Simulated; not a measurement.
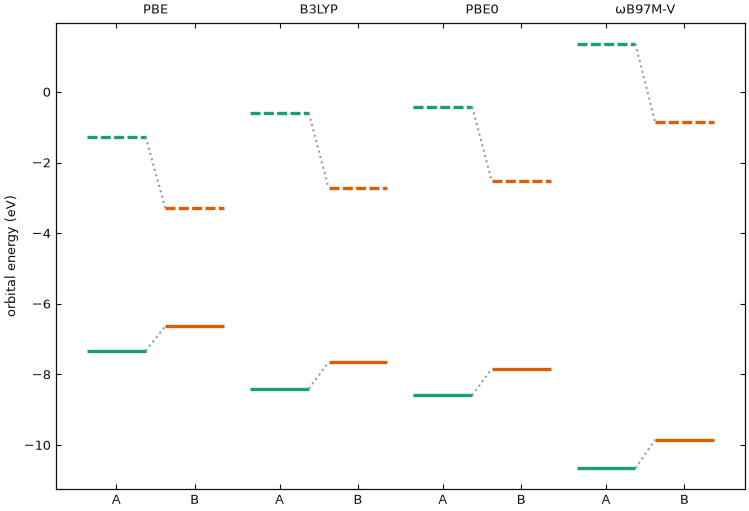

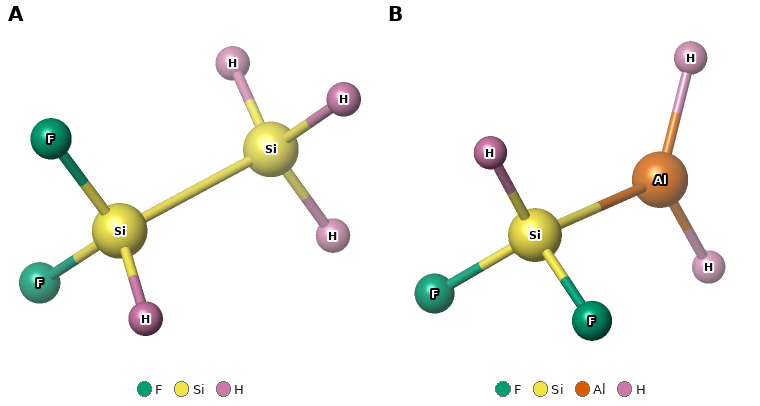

One change: A, Si₂H₄F₂ (SMILES F[SiH](F)[SiH3]), becomes B, AlSiH₃F₂ (SMILES F[SiH](F)[AlH2]). SiH₃ on Si is replaced by AlH₂. HOMO (solid) and LUMO (dashed) computed in def2-TZVPP at PBE0-D4/def2-TZVP geometries, both minima by their frequencies, gas phase. Empty levels above zero depend strongly on the basis.

**What does the change do to HOMO and LUMO?**

PBE: the HOMO rises by 0.69 eV, the LUMO falls by 2.01 eV, and the separation goes from 6.05 to 3.35 eV. B3LYP: the HOMO rises by 0.75 eV, the LUMO falls by 2.11 eV, and the separation goes from 7.80 to 4.94 eV. PBE0: the HOMO rises by 0.76 eV, the LUMO falls by 2.10 eV, and the separation goes from 8.17 to 5.31 eV. ωB97M-V: the HOMO rises by 0.80 eV, the LUMO falls by 2.21 eV, and the separation goes from 12.02 to 9.00 eV.

**Do the functionals agree on the effect?**

They agree on the direction for both levels; the HOMO shift lies between 0.69 and 0.80 eV and the LUMO shift between −2.21 and −2.01 eV, while the separations themselves differ by up to 6.0 eV between functionals.
